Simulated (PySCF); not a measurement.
**C₅H₈O (SMILES C/C=C(/C)C=O): density, localisation and related maps**

The calculation's input:

```
{"job": {"kind": "uv", "xc": "PBE0", "basis": "def2-SVPD", "nstates": 6, "ntriplets": 2}, "charge": 0, "multiplicity": 1}
C      2.023220    -0.161559     0.181360
C      0.634410    -0.686271     0.185211
C     -0.482239     0.025593    -0.036458
C     -1.843334    -0.608146    -0.023029
C     -0.457923     1.458378    -0.332549
O      0.502115     2.190843    -0.301404
H      2.740072    -0.965118     0.029733
H      2.238139     0.317556     1.137704
H      2.150026     0.602618    -0.582732
H      0.529372    -1.745168     0.392949
H     -2.329742    -0.476597    -0.988751
H     -2.472562    -0.140548     0.733168
H     -1.776989    -1.671561     0.190015
H     -1.455243     1.859507    -0.607382
```

Launched as:

```sh
OMP_NUM_THREADS=1 python probes_run.py task.json out
```

Geometry: GFN2-xTB.

Computed with PBE0/def2-SVPD, SCF density, gas phase in PySCF 2.14.0.

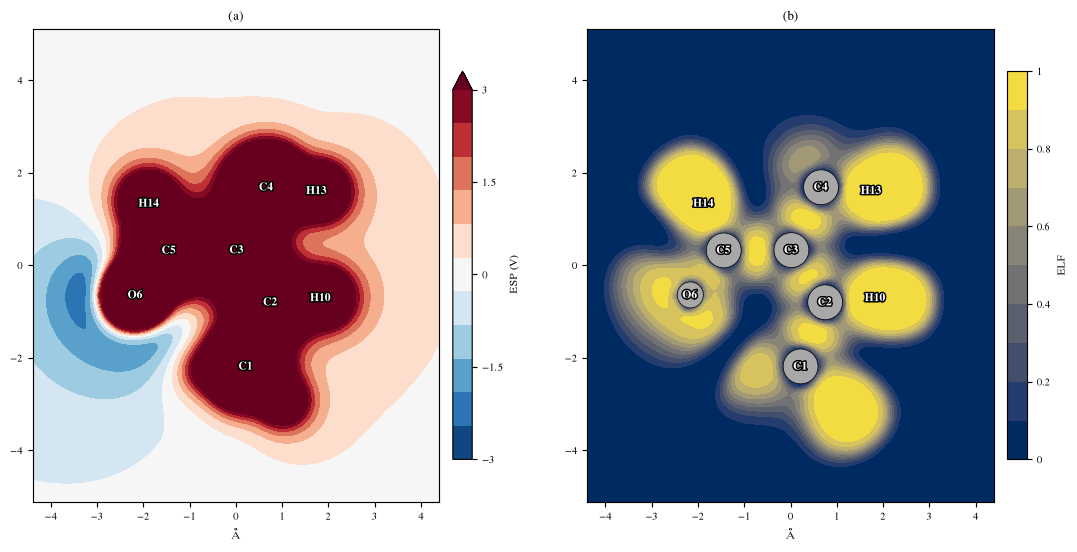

Figure 1. (a) molecular electrostatic potential; (b) electron localisation function on the plane of atoms C1, C2 and H10. Grey discs cover the atomic cores in the ELF map.

What do the fields say about this system?

Answer.
- The plane passes through C, O and H nuclei.
- C–O (1.21 Å): the ELF peaks at about 0.85 between the atoms (a multiple bond).
- C–C (1.34 Å): the ELF peaks at about 0.95 between the atoms (a short, multiple covalent bond).
- C–H (1.08 Å): the ELF climbs to about 1 towards the hydrogen, as it does in any bond to H: a covalent bond by its length.
- C–C (1.46 Å): the ELF peaks at about 0.95 between the atoms, as expected for localised, covalent bonding.
- The ELF also peaks beside O6, away from the bonds: lone-pair regions.
- In this plane, outside the dense part of the molecule, the potential is most negative (−2.2 V) near O6.

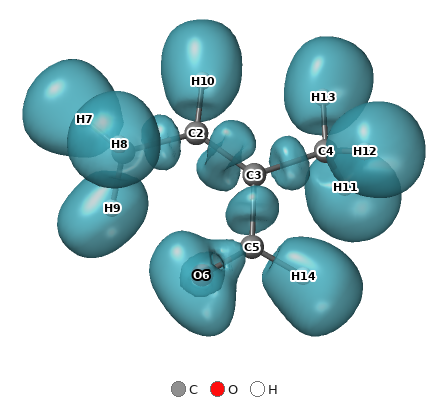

Figure 2. Isosurface of the electron localisation function at 0.75 (cyan), seen at a tilt. Core shells and regions of very low density are left out.

What do the ELF domains correspond to?

Answer. The surface consists of four regions between bonded C–C atoms (shared pairs), eight regions around hydrogen nuclei and one region on O in which the atom's valence shell and bonds are merged.

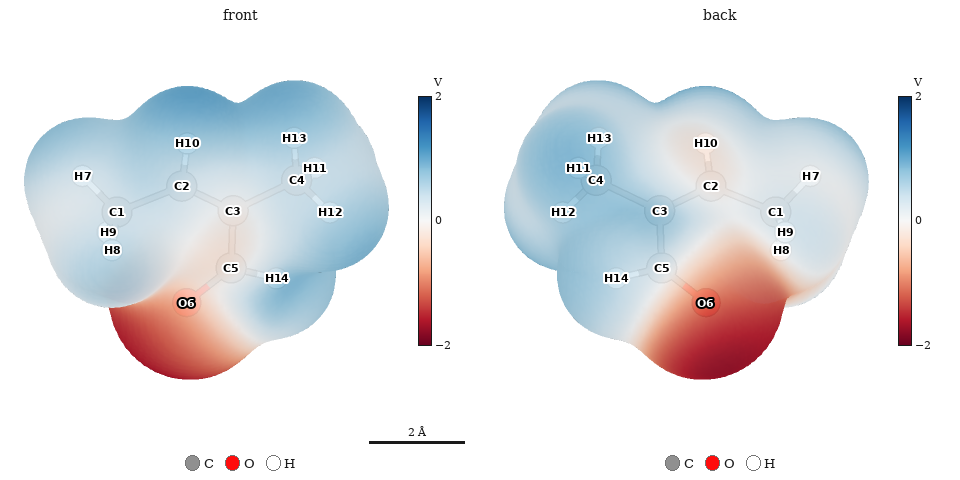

Figure 3. The molecular electrostatic potential painted on the density surface at 0.002 e/bohr³, seen from the front and from behind; the colour scale runs from red (negative) to blue (positive).

Which sites attract a positive test charge, and which a negative one?

Answer. A positive charge is drawn to the negative regions and a negative charge to the positive ones. The most negative region (about −1.7 V) lies over O6, the most positive (about +1.1 V) over H10. O6 is a likely acceptor of a hydrogen bond.

Cost: the TDDFT PBE0/def2-SVPD run behind this (14 atoms in its input) took 23 s of wall time on one thread of Arm Neoverse V1, with a peak memory of 0.75 GiB. The host was shared with other jobs, which can slow a run.
